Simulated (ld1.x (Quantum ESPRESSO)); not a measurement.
**Fe: generating and testing a TM potential**

Aim: build the potential from the settings below, then test how well it stands in for the atom: other configurations, scattering, ghost states and the plane-wave cutoff that it needs.

Method: ld1.x (Quantum ESPRESSO) 7.5, PBE, scalar-relativistic.

**1. The atom and the settings**

Typed settings, in words:

```json
{
 "element": "iron (Fe, Z = 26)",
 "type": "norm-conserving Troullier–Martins (Kleinman–Bylander form)",
 "frozen core": "[Ar]",
 "valence charge": "8",
 "reference configuration": "3d6 4s1 4p0 (charge +1)",
 "partial waves": "4s (bound): rc 1.90 bohr; 3d (bound): rc 1.20 bohr; 4p (bound, empty): rc 3.10 bohr",
 "local potential": "the p channel",
 "core correction": "Bessel-smoothed model core, default radius (core density twice the valence density)"
}
```

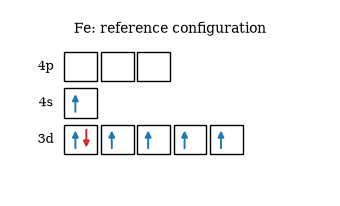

The outer shells as boxes. The arrows follow Hund's rule for the drawing; the calculation itself is spin-unpolarised.

An earlier all-electron run gives the scale for the radii.

All-electron outer shells of the reference configuration (PBE, scalar-relativistic, ld1.x):

```tsv
shell	level (eV)	outermost node (bohr)	outermost maximum (bohr)
3s	-102.54	0.33	0.70
3p	-68.58	0.30	0.72
3d	-15.96	–	0.71
4s	-12.33	1.00	2.29
4p	-7.34	1.09	2.83
```

**2. Generating the potential**

The input, Fe.in:

```
 &input
   title='Fe', zed=26., rel=1, dft='PBE', iswitch=3,
   config='[Ar] 3d6 4s1 4p0',
   nld=3, rlderiv=3.35, eminld=-3.0, emaxld=5.0, deld=0.02
 /
 &inputp
   pseudotype=2, tm=.true., lloc=1,
   nlcc=.true., new_core_ps=.true.,
   file_pseudopw='Fe.UPF', file_wfcaegen='ae.wfc', file_wfcncgen='nc.wfc', file_beta='beta', file_chi='chi'
 /
3
4S  1  0   1.00   0.00  1.90  1.90  0.0
3D  3  2   6.00   0.00  1.20  1.20  0.0
4P  2  1   0.00   0.00  3.10  3.10  0.0
 &test
   configts(1)='3d6 4s1 4p0'
 /
```

Command:

```sh
$ ld1.x < Fe.in > Fe.out
```

What the program wrote to Fe.out (without the banner and most projector matrices):

```text
     Program LD1 v.7.5
     --------------------------- All-electron run ----------------------------

     Fe
     scalar relativistic calculation

     atomic number is 26.00
     dft =PBE   lsd =0 sic =0 latt =0  beta=0.20 tr2=1.0E-14
     Exchange-correlation= PBE
                           (   1   4   3   4   0   0   0)
     mesh =1191 r(mesh) = 101.18024 a.u. xmin = -7.00 dx = 0.01250
     1 Ry =  13.60569312 eV, c = 137.03599908

     n l     nl                  e(Ry)          e(Ha)          e(eV)
     1 0     1S 1( 2.00)      -515.0429      -257.5214     -7007.5154
     2 0     2S 1( 2.00)       -60.8662       -30.4331      -828.1266
     2 1     2P 1( 6.00)       -51.9540       -25.9770      -706.8701
     3 0     3S 1( 2.00)        -7.5368        -3.7684      -102.5433
     3 1     3P 1( 6.00)        -5.0407        -2.5203       -68.5819
     3 2     3D 1( 6.00)        -1.1727        -0.5864       -15.9558
     4 0     4S 1( 1.00)        -0.9061        -0.4531       -12.3284
     4 1     4P 1( 0.00)        -0.5394        -0.2697        -7.3388

     final scf error:  4.8E-15 reached in  24 iterations

     Etot =   -2544.260749 Ry,   -1272.130374 Ha,  -34616.430970 eV

     Ekin =    2574.723778 Ry,    1287.361889 Ha,   35030.901602 eV
     Encl =   -6068.657761 Ry,   -3034.328881 Ha,  -82568.295171 eV
     Eh   =    1060.392015 Ry,     530.196007 Ha,   14427.368343 eV
     Exc  =    -110.718780 Ry,     -55.359390 Ha,   -1506.405744 eV

     normalization and overlap integrals

     s(1S/1S) =  1.000000  <r> =   0.0585  <r2> =    0.0046  r(max) =   0.0385
     s(2S/2S) =  1.000000  <r> =   0.2669  <r2> =    0.0841  r(max) =   0.2213
     s(2P/2P) =  1.000000  <r> =   0.2355  <r2> =    0.0682  r(max) =   0.1790
     s(3S/3S) =  1.000000  <r> =   0.8110  <r2> =    0.7595  r(max) =   0.6990
     s(3P/3P) =  1.000000  <r> =   0.8581  <r2> =    0.8689  r(max) =   0.7167
     s(3D/3D) =  1.000000  <r> =   1.1118  <r2> =    1.6372  r(max) =   0.7078
     s(4S/4S) =  1.000000  <r> =   2.7108  <r2> =    8.4179  r(max) =   2.2920
     s(4P/4P) =  1.000000  <r> =   3.4483  <r2> =   13.7228  r(max) =   2.8346

     ------------------------ End of All-electron run ------------------------

     --------------------- Generating NC pseudopotential ---------------------

      Generating local pot.: lloc=1, matching radius rcloc =   3.1000

      Computing core charge for nlcc:

       r > 0.85 : true rho core
      Core charge pseudized with two Bessel functions
      Integrated core pseudo-charge :  10.07

      Wfc   4S  rcut= 1.900  Using Troullier-Martins method

      Wfc   3D  rcut= 1.212  Using Troullier-Martins method

     ------------------- End of pseudopotential generation -------------------

     [... the all-electron block is printed once more ...]


     Computing logarithmic derivative in   3.35574
     Computing logarithmic derivative in   3.35574
     Computing the partial wave expansion
     R is outside the sphere for l=    0 j= 0.00
       no projector for channel:   1
     R is outside the sphere for l=    2 j= 0.00

     ---------------------- Testing the pseudopotential ----------------------

     Fe
     scalar relativistic calculation

     atomic number is 26.00   valence charge is  8.00
     dft =PBE   lsd =0 sic =0 latt =0  beta=0.20 tr2=1.0E-14
     mesh =1191 r(mesh) = 101.18024 xmin = -7.00 dx = 0.01250

     n l     nl             e AE (Ry)        e PS (Ry)    De AE-PS (Ry)
     3 2     3D   1( 6.00)       -1.17273       -1.17273        0.00000
     1 0     4S   1( 1.00)       -0.90612       -0.90612       -0.00000
     2 1     4P   1( 0.00)       -0.53939       -0.53939        0.00000

     eps = 4.5E-15  iter =  5

     Etot =   -2544.260749 Ry,   -1272.130374 Ha,  -34616.430970 eV
     Etotps =   -61.765888 Ry,     -30.882944 Ha,    -840.367722 eV

     Ekin =      74.803737 Ry,      37.401868 Ha,    1017.756690 eV
     Encl =     -65.204297 Ry,     -32.602149 Ha,    -887.149658 eV
     Ehrt =      35.193602 Ry,      17.596801 Ha,     478.833348 eV
     Ecxc =     -32.108816 Ry,     -16.054408 Ha,    -436.862693 eV
     (Ecc =     -19.571497 Ry,      -9.785749 Ha,    -266.283787 eV)
     Epseu=     -74.450114 Ry,     -37.225057 Ha,   -1012.945409 eV

     ---------------------- End of pseudopotential test ----------------------
```

Wall time 1.4 s (1 thread of Neoverse-V1, shared host). (Generation and the later configuration tests together.)

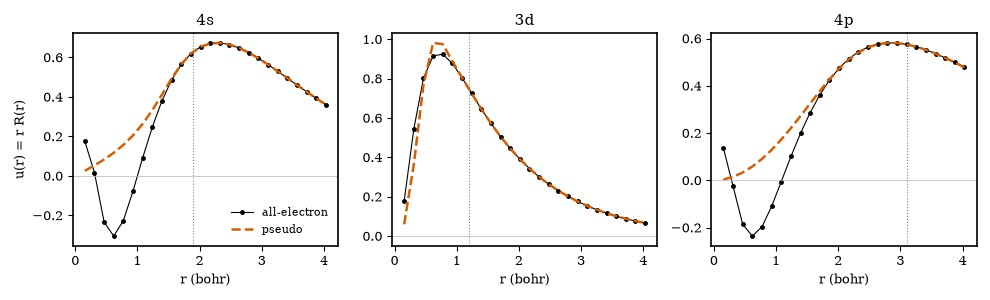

All-electron and pseudo partial waves (4s, 3d, 4p), with the matching radii dotted. The curves join 26 sampled radii, too few to resolve the innermost nodes.

**3. Transferability test**

The input, Fe.test.in:

```
 &input
   title='Fe', zed=26., rel=1, dft='PBE', iswitch=2,
   config='[Ar] 3d6 4s1 4p0'
 /
 &test
   file_pseudo='Fe.UPF', nconf=8,
   configts(1)='3d6 4s1 4p0',
   configts(2)='3d6 4s2 4p0',
   configts(3)='3d6 4s0 4p0',
   configts(4)='3d5 4s0 4p0',
   configts(5)='3d6 4s1 4p1',
   configts(6)='3d5 4s2 4p0',
   configts(7)='3d5 4s2 4p1',
   configts(8)='3d6.5 4s1.5 4p0'
 /
```

Command:

```sh
$ ld1.x < Fe.test.in > Fe.test.out
```

Fe.test.out, the pseudopotential blocks, each with the warnings that came before it:

```text
     ---------------------- Testing the pseudopotential ----------------------

     Fe
     scalar relativistic calculation

     atomic number is 26.00   valence charge is  8.00
     dft =PBE   lsd =0 sic =0 latt =0  beta=0.20 tr2=1.0E-14
     mesh =1191 r(mesh) = 101.18024 xmin = -7.00 dx = 0.01250

     n l     nl             e AE (Ry)        e PS (Ry)    De AE-PS (Ry)
     3 2     3D   1( 6.00)       -1.17273       -1.17273        0.00000
     1 0     4S   1( 1.00)       -0.90612       -0.90612       -0.00000
     2 1     4P   1( 0.00)       -0.53939       -0.53939        0.00000

     eps = 4.0E-15  iter =  5

     Etot =   -2544.260749 Ry,   -1272.130374 Ha,  -34616.430970 eV
     Etotps =   -61.765887 Ry,     -30.882944 Ha,    -840.367709 eV

     Ekin =      74.803739 Ry,      37.401869 Ha,    1017.756710 eV
     Encl =     -65.204297 Ry,     -32.602149 Ha,    -887.149658 eV
     Ehrt =      35.193602 Ry,      17.596801 Ha,     478.833349 eV
     Ecxc =     -32.108816 Ry,     -16.054408 Ha,    -436.862694 eV
     (Ecc =     -19.571497 Ry,      -9.785749 Ha,    -266.283787 eV)
     Epseu=     -74.450115 Ry,     -37.225057 Ha,   -1012.945417 eV

     ---------------------- End of pseudopotential test ----------------------

     ---------------------- Testing the pseudopotential ----------------------

     Fe
     [...]
     n l     nl             e AE (Ry)        e PS (Ry)    De AE-PS (Ry)
     3 2     3D   1( 6.00)       -0.55159       -0.55142       -0.00017
     1 0     4S   1( 2.00)       -0.38894       -0.38674       -0.00220
     2 1     4P   1( 0.00)       -0.09741       -0.09687       -0.00055

     eps = 8.0E-15  iter = 15

     Etot =   -2544.902313 Ry,   -1272.451157 Ha,  -34625.159902 eV
     Etotps =   -62.406223 Ry,     -31.203112 Ha,    -849.079925 eV
     dEtot_ae =      -0.641565 Ry
     dEtot_ps =      -0.640336 Ry,   Delta E=      -0.001229 Ry

     [...]
     ---------------------- End of pseudopotential test ----------------------

     ---------------------- Testing the pseudopotential ----------------------

     Fe
     [...]
     n l     nl             e AE (Ry)        e PS (Ry)    De AE-PS (Ry)
     3 2     3D   1( 6.00)       -1.89018       -1.88868       -0.00150
     1 0     4S   1( 0.00)       -1.48462       -1.48679        0.00217
     2 1     4P   1( 0.00)       -1.05088       -1.05397        0.00309

     eps = 6.9E-15  iter = 10

     Etot =   -2543.069838 Ry,   -1271.534919 Ha,  -34600.227810 eV
     Etotps =   -60.573550 Ry,     -30.286775 Ha,    -824.145129 eV
     dEtot_ae =       1.190910 Ry
     dEtot_ps =       1.192338 Ry,   Delta E=      -0.001427 Ry

     [...]
     ---------------------- End of pseudopotential test ----------------------

     BEWARE! Errors in PS-KS equations
     Warning: n=3, l=2 expected 0 nodes, found 1
     ---------------------- Testing the pseudopotential ----------------------

     Fe
     [...]
     n l     nl             e AE (Ry)        e PS (Ry)    De AE-PS (Ry)
     3 2     3D   1( 5.00)       -3.17627       -3.27449        0.09822  !
     1 0     4S   1( 0.00)       -2.30054       -2.29059       -0.00995  !
     2 1     4P   1( 0.00)       -1.77381       -1.78245        0.00864  !

     eps = 5.2E-15  iter =  7

     Etot =   -2540.554477 Ry,   -1270.277238 Ha,  -34566.004573 eV
     Etotps =   -58.013314 Ry,     -29.006657 Ha,    -789.311348 eV
     dEtot_ae =       3.706272 Ry
     dEtot_ps =       3.752573 Ry,   Delta E=      -0.046302 Ry

     [...]
     ---------------------- End of pseudopotential test ----------------------

     ---------------------- Testing the pseudopotential ----------------------

     Fe
     [...]
     n l     nl             e AE (Ry)        e PS (Ry)    De AE-PS (Ry)
     3 2     3D   1( 6.00)       -0.67538       -0.67828        0.00290
     1 0     4S   1( 1.00)       -0.46745       -0.46676       -0.00069
     2 1     4P   1( 1.00)       -0.15585       -0.15568       -0.00017

     eps = 3.4E-15  iter = 14

     Etot =   -2544.600603 Ry,   -1272.300302 Ha,  -34621.054926 eV
     Etotps =   -62.105531 Ry,     -31.052765 Ha,    -844.988789 eV
     dEtot_ae =      -0.339855 Ry
     dEtot_ps =      -0.339643 Ry,   Delta E=      -0.000211 Ry

     [...]
     ---------------------- End of pseudopotential test ----------------------

     ---------------------- Testing the pseudopotential ----------------------

     Fe
     [...]
     n l     nl             e AE (Ry)        e PS (Ry)    De AE-PS (Ry)
     3 2     3D   1( 5.00)       -1.58249       -1.68972        0.10723  !
     1 0     4S   1( 2.00)       -1.03275       -1.03446        0.00172
     2 1     4P   1( 0.00)       -0.62443       -0.62456        0.00013

     eps = 4.4E-15  iter =  9

     Etot =   -2543.858154 Ry,   -1271.929077 Ha,  -34610.953398 eV
     Etotps =   -61.315659 Ry,     -30.657829 Ha,    -834.242038 eV
     dEtot_ae =       0.402594 Ry
     dEtot_ps =       0.450229 Ry,   Delta E=      -0.047634 Ry

     [...]
     ---------------------- End of pseudopotential test ----------------------

     ---------------------- Testing the pseudopotential ----------------------

     Fe
     [...]
     n l     nl             e AE (Ry)        e PS (Ry)    De AE-PS (Ry)
     3 2     3D   1( 5.00)       -1.03667       -1.14033        0.10366  !
     1 0     4S   1( 2.00)       -0.55032       -0.55096        0.00065
     2 1     4P   1( 1.00)       -0.19301       -0.19189       -0.00112

     eps = 5.4E-15  iter = 17

     Etot =   -2544.259401 Ry,   -1272.129701 Ha,  -34616.412636 eV
     Etotps =   -61.716011 Ry,     -30.858005 Ha,    -839.689103 eV
     dEtot_ae =       0.001348 Ry
     dEtot_ps =       0.049877 Ry,   Delta E=      -0.048529 Ry

     [...]
     ---------------------- End of pseudopotential test ----------------------

     BEWARE! Errors in PS-KS equations
     ---------------------- Testing the pseudopotential ----------------------

     Fe
     [...]
     n l     nl             e AE (Ry)        e PS (Ry)    De AE-PS (Ry)
     3 2     3D   1( 6.50)       -0.40285       -0.38029       -0.02256  !
     1 0     4S   1( 1.50)       -0.34832       -0.34830       -0.00002
     2 1     4P   1( 0.00)       -0.07918       -0.08075        0.00157

     eps = 8.0E-15  iter = 12

     Etot =   -2544.955774 Ry,   -1272.477887 Ha,  -34625.887277 eV
     Etotps =   -62.453893 Ry,     -31.226947 Ha,    -849.728505 eV
     dEtot_ae =      -0.695026 Ry
     dEtot_ps =      -0.688006 Ry,   Delta E=      -0.007020 Ry

     [...]
     ---------------------- End of pseudopotential test ----------------------
```

2 tests gave no usable energy difference (3d5 4s0 4p0; 3d6.5 4s1.5 4p0).

The tests as a table, with energies relative to 3d6 4s1 4p0.

```csv
valence configuration,charge,ΔE all-electron (eV),error AE − PS (meV)
3d6 4s2 4p0,0,-8.729,-17
3d6 4s0 4p0,+2,16.203,-19
3d6 4s1 4p1,0,-4.624,-2.9
3d5 4s2 4p0,+1,5.478,-648
3d5 4s2 4p1,0,0.018,-660
```

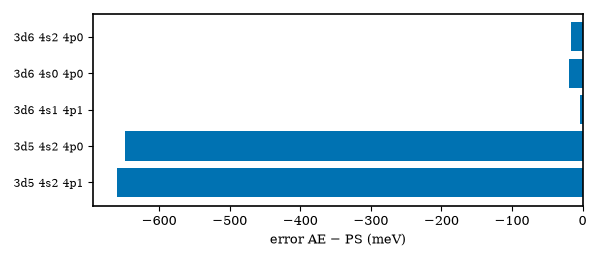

Error of the potential in each test configuration.

**4. Logarithmic derivatives**

Taken from the files of the generation run. The phase is arctan(r·u′/u) with u = r·R, unwrapped, with energies in Ry. A pole is an energy at which the radial function vanishes at the test radius. The pseudo phase is shifted by a multiple of π to meet the all-electron one at the reference energy. Levels narrower than the energy grid can be missing from the poles. The last column is the largest difference on the grid between −1 and +1 Ry.

```tsv
channel	radius (bohr)	reference (Ry)	poles AE	poles PS	window around the reference with phases within 0.05 rad (Ry)	largest difference near zero (rad)
s	3.36	-0.91	-0.33, 4.12	-0.32	below 0.7	0.069
p	3.36	-0.54	0.38, 4.91	0.35, 4.09	below 1.4	0.015
d	3.36	-1.17	-1.14, 1.69	-1.14, 2.28	below -0.3	0.506
```

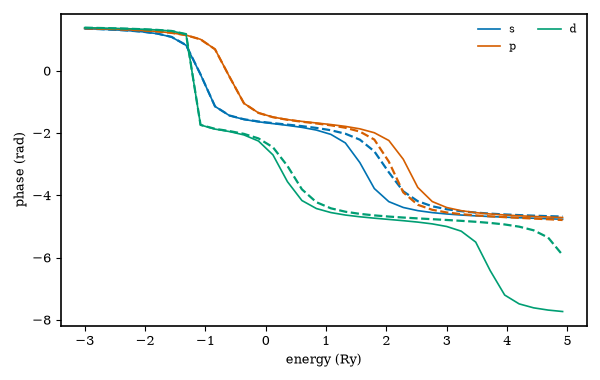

Phases by channel: all-electron solid, pseudo dashed.

**5. Plane-wave convergence, by spherical Bessel functions**

This step uses the generator's waves and projectors in a separate script. Basis: spherical Bessel functions vanishing at 20 bohr, q² up to the cutoff; potential fixed at the reference.

All-electron valence levels (Ry): 4s -0.9061, 3d -1.1727, 4p -0.5394. The lowest levels of each channel (Ry) by cutoff; the last column sums, over occupied levels, occupation times the distance from the level at 400 Ry. A positive value at high cutoff is not a bound level.

```csv
cutoff (Ry),s #1,s #2,d #1,p #1,f #1,Σ f·Δε (mRy)
8,-4.6029,-0.8991,-0.2044,-0.5389,-0.0544,5816.9
18,-5.5126,-0.9042,-0.2062,-0.5394,-0.0544,5800.9
30,-6.0493,-0.9056,-0.2116,-0.5394,-0.0544,5767.0
50,-6.2439,-0.9061,-0.2879,-0.5394,-0.0544,5309.0
80,-6.2653,-0.9061,-0.8978,-0.5394,-0.0544,1649.8
120,-6.2689,-0.9061,-1.1596,-0.5394,-0.0544,78.8
140,-6.2693,-0.9061,-1.1712,-0.5394,-0.0544,9.1
180,-6.2696,-0.9061,-1.1725,-0.5394,-0.0544,1.3
230,-6.2697,-0.9061,-1.1726,-0.5394,-0.0544,0.7
300,-6.2697,-0.9061,-1.1727,-0.5394,-0.0544,0.1
400,-6.2697,-0.9061,-1.1727,-0.5394,-0.0544,0.0
```

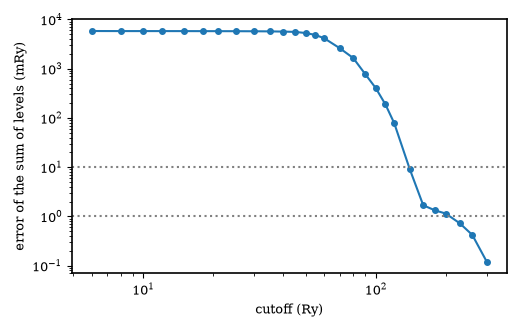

Occupation-weighted error of the valence levels against the cutoff; the dotted lines mark 10 and 1 mRy.

The sum stays within 10 mRy from 140 Ry and within 1 mRy from 230 Ry. The sum leaves out empty levels, which can need more. Ghost test: ghost state, bound below the all-electron valence or empty levels of the same l: s at -85.3 eV.

**6. Results**

```
                                                quantity                                         value
               cutoffs for 10 and 1 mRy, occupied levels                             140 Ry and 230 Ry
                                            bound ghosts                                s at -85.30 eV
                            largest test error (AE − PS)  -660 meV, for 3d5 4s2 4p1 (2 tests unsolved)
largest phase difference near zero energy, channels read                                     0.506 rad
```

What this shows: A bound ghost (s) makes it unfit for use: electrons can fall into a state that the atom doesn't have. By total energies transferability is poor: the largest error is 660 meV on 0.0 eV, for 3d5 4s2 4p1. Of the tests 2 gave no usable energy difference, which is a warning in itself. By its cutoff, 140 Ry for the looser tolerance, it is very hard. The slowest occupied level is 3d: taken alone it needs 160 Ry to come within 1 mRy, against 21 Ry for 4s. Near zero energy the largest phase difference among the channels read is 0.51 rad, in the d channel. All of this concerns the isolated atom, not yet a solid.
